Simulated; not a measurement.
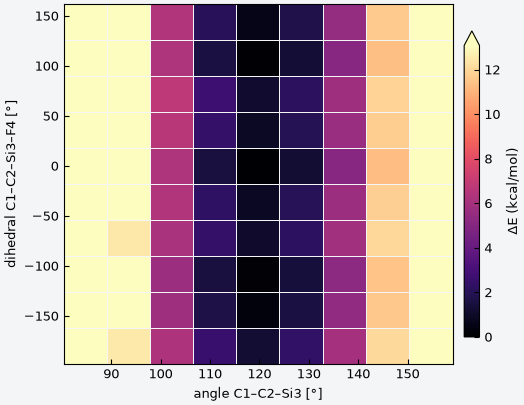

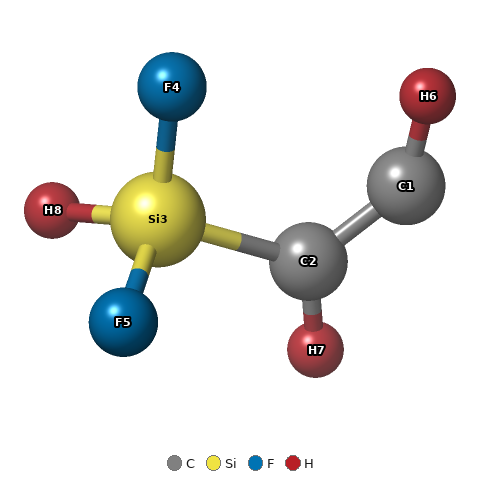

Energy landscape of C₂H₃F₂Si, SMILES [CH]=C[SiH](F)F, spin multiplicity 2. First axis: angle C1–C2–Si3. Second axis: dihedral C1–C2–Si3–F4. Nothing is relaxed (all other coordinates rigid). The grid has 9 × 10 points. Points are written as (first, second). Energies: kcal/mol, counted from the lowest grid point. Energies and slopes of some neighbouring points disagree (a jump in structure or state, or too coarse a mesh). These are results of an electronic-structure code, UKS PBE0-D4/def2-SVP, not measurements.

The picture shows one coloured cell a grid point, one colour for all values above the top of the scale. The second picture is the structure at the lowest point.

**Describe this landscape.**

The lowest grid point is at (119.7°, 0°). Some other grid points that lie below all their computed neighbours, which need not make them true minima: (119.7°, 108°) (0.06 kcal/mol higher); (119.7°, −108°) (0.14 kcal/mol higher). The highest grid point, (84.7°, 0°), lies 36.9 kcal/mol above the lowest.

The values on the grid:

| dihedral C1–C2–Si3–F4 ↓, angle C1–C2–Si3 → | 84.7 | 93.4 | 102.2 | 110.9 | 119.7 | 128.4 | 137.2 | 145.9 | 154.7 |
| --- | --- | --- | --- | --- | --- | --- | --- | --- | --- |
| 144 | 29.3 | 14.6 | 6.4 | 2.0 | 0.6 | 1.8 | 5.5 | 11.6 | 20.1 |
| 108 | 36.0 | 16.3 | 6.3 | 1.6 | 0.1 | 1.3 | 5.1 | 11.3 | 19.9 |
| 72 | 25.0 | 13.8 | 6.8 | 2.7 | 1.1 | 2.2 | 5.8 | 11.9 | 20.4 |
| 36 | 26.9 | 14.2 | 6.6 | 2.4 | 0.9 | 2.0 | 5.6 | 11.8 | 20.3 |
| 0 | 36.9 | 16.5 | 6.3 | 1.5 | 0.0 | 1.2 | 5.1 | 11.3 | 19.8 |
| −36 | 26.3 | 13.8 | 6.4 | 2.3 | 0.9 | 2.0 | 5.7 | 11.8 | 20.3 |
| −72 | 22.2 | 12.5 | 6.1 | 2.4 | 1.1 | 2.2 | 5.9 | 12.0 | 20.5 |
| −108 | 28.1 | 13.9 | 5.8 | 1.5 | 0.1 | 1.4 | 5.2 | 11.5 | 20.0 |
| −144 | 26.6 | 13.5 | 5.8 | 1.7 | 0.3 | 1.6 | 5.4 | 11.6 | 20.1 |
| −180 | 21.9 | 12.5 | 6.3 | 2.6 | 1.2 | 2.3 | 6.0 | 12.1 | 20.6 |

Each point was launched as `dft run input.yaml --threads 1 --pin off --max-ram 2560MiB --backend cpu --events-out ev --progress --plain --runs-dir out`. Time for the 90 points that were run: 7.3 min on 1 thread of Intel(R) Xeon(R) Platinum 8488C (Sapphire Rapids), with other jobs on the host.
